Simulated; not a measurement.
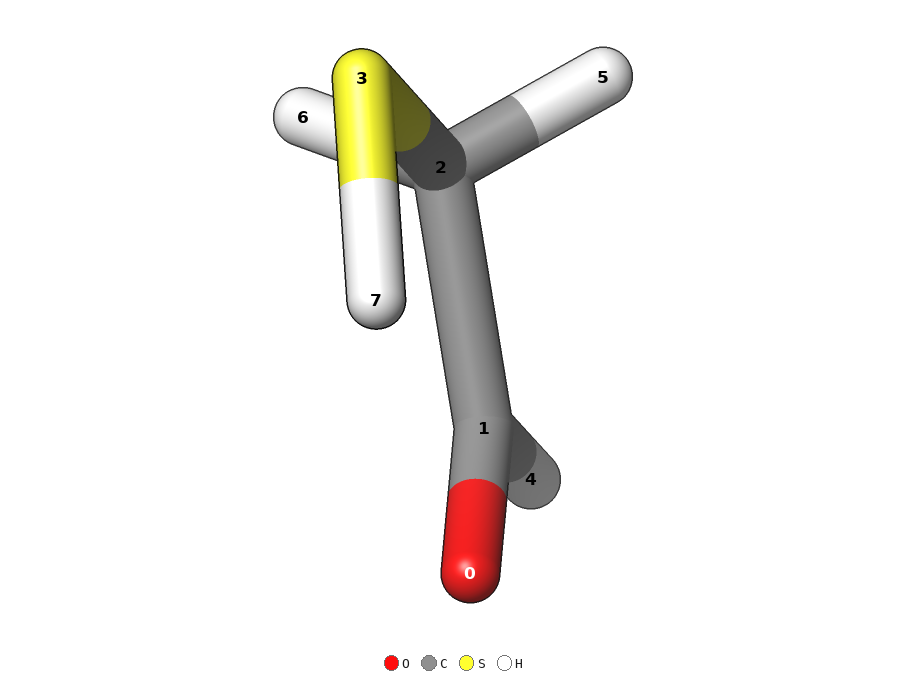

The picture shows the input geometry. Atoms are numbered from 0, in the order of the input.

Input file:

```yaml
crystal:
  periodic: [false, false, false]
  atoms:
    - {symbol: O, position_ang: [-1.432153, 0.260819, -0.927338]}
    - {symbol: C, position_ang: [-0.380359, 0.698219, -0.556700]}
    - {symbol: C, position_ang: [0.603332, -0.018304, 0.322521]}
    - {symbol: S, position_ang: [0.087270, -1.662722, 0.840955]}
    - {symbol: H, position_ang: [-0.049533, 1.713521, -0.858012]}
    - {symbol: H, position_ang: [1.550270, -0.062603, -0.227777]}
    - {symbol: H, position_ang: [0.785601, 0.623025, 1.192152]}
    - {symbol: H, position_ang: [-1.072228, -1.609056, 0.158298]}
basis:
  gaussian: {orbitals: def2-SVP}
hamiltonian: {xc: {name: r2SCAN}, dispersion: d3bj}
md: {timestep: 1 fs, n_steps: 30, ensemble: nvt_nose_hoover, temperature: 700, initial_velocities: maxwell_boltzmann, seed: 323}
```

Command:

```sh
dft run in.yaml --threads 2 --pin off --events-out ev --progress --plain --max-ram 4352MiB
```

Output (its end):

```
mean field -15011.16320666 eV, -551.6500729130 hartree, gradient 3.0e-5 eV, S^2 0.000000; 1 other end points of the search recorded, 0 dependent functions left out
the calculation of the forces begins
reference -15011.16321384 eV, -551.6500731768 hartree; 20, 20 occupied and 60, 60 virtual orbitals, 896 factors
md step    30: t =    30.00 fs  T =   332.2 K  F+E_penalty+E_count = -15011.20506404 eV  E_kin = 0.257631 eV  conserved = -15010.95976892 eV  (29 SCF iters, 3 dispersion substeps)
Total energy: -15011.20507122 eV, -551.6516114071 hartree
Atom 0 at    -1.489150     0.314259    -0.981774 Å, force     1.983072     0.431576     1.109375 eV/Å
Atom 1 at    -0.410448     0.713318    -0.558978 Å, force    -0.154408    -0.781528    -0.605080 eV/Å
Atom 2 at     0.668870     0.006993     0.315748 Å, force    -3.624559    -2.175919    -1.491685 eV/Å
Atom 3 at     0.097552    -1.704867     0.875285 Å, force     0.657445     0.907316    -0.273072 eV/Å
Atom 4 at     0.024766     1.707732    -0.835443 Å, force    -0.467244     0.309326    -0.176280 eV/Å
Atom 5 at     1.585485     0.042381    -0.223868 Å, force     1.218657    -0.253004    -0.738833 eV/Å
Atom 6 at     0.745153     0.631471     1.139938 Å, force     0.399400     1.453665     2.247847 eV/Å
Atom 7 at    -0.986059    -1.705802     0.063991 Å, force    -0.012363     0.108569    -0.072271 eV/Å
Dipole moment:     0.363710     0.404087    -0.020747 e Å
```

The calculation finished and met its thresholds.

The run behind this (8 atoms in its input) took 29 s of wall time on 2 threads of Intel Xeon 6975P-C. The host was shared, so the time is rough. The program was a development build.
